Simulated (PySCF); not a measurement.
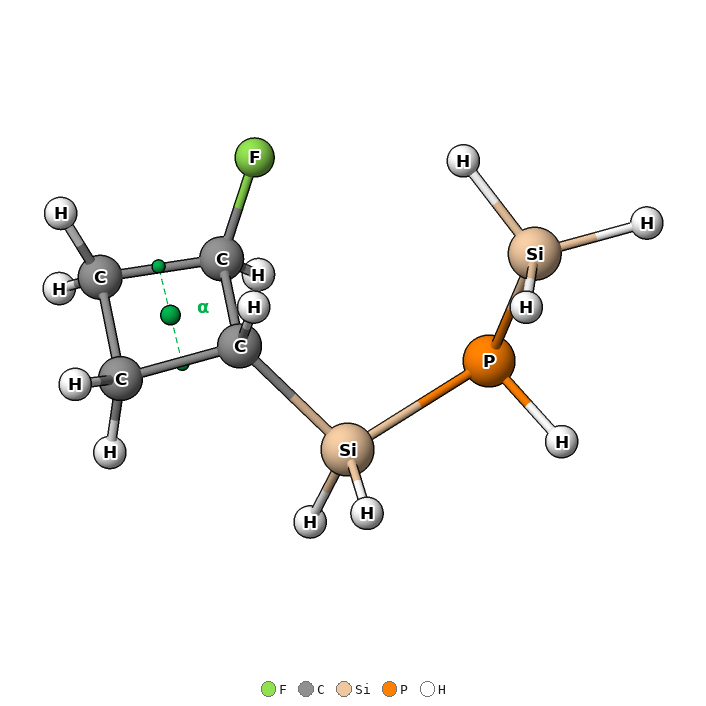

The small points mark where nucleus-independent chemical shifts (NICS) were computed: at the centre of each lettered ring and 1 Å above and below it. Computed geometry: GFN2-xTB optimisation. No frequency run is at hand to confirm it as a minimum. Level of theory: GIAO PBE0/pcSseg-1 NMR shielding, non-relativistic, gas phase (PySCF 2.14.0).

Give NICS(0), NICS(1) and the out-of-plane component NICS(1)zz for each ring (means of the two sides).

```tsv
ring	members	NICS(0)	NICS(1)	NICS(1)zz
α	C4	−0.4	−0.9	3.8
```

Values in ppm.

The geometry is semi-empirical. Around P, Si such bond lengths and angles can be off by a tenth of an ångström or more and by several degrees, and values that hang on the shape move with them.

Run time: the PBE0/pcSseg-1 NMR shielding run behind this (20 atoms in its input) took 78 s (wall time) on one thread of Arm Neoverse N1, with a peak memory of 0.9 GiB. The host was shared, so the time is rough.
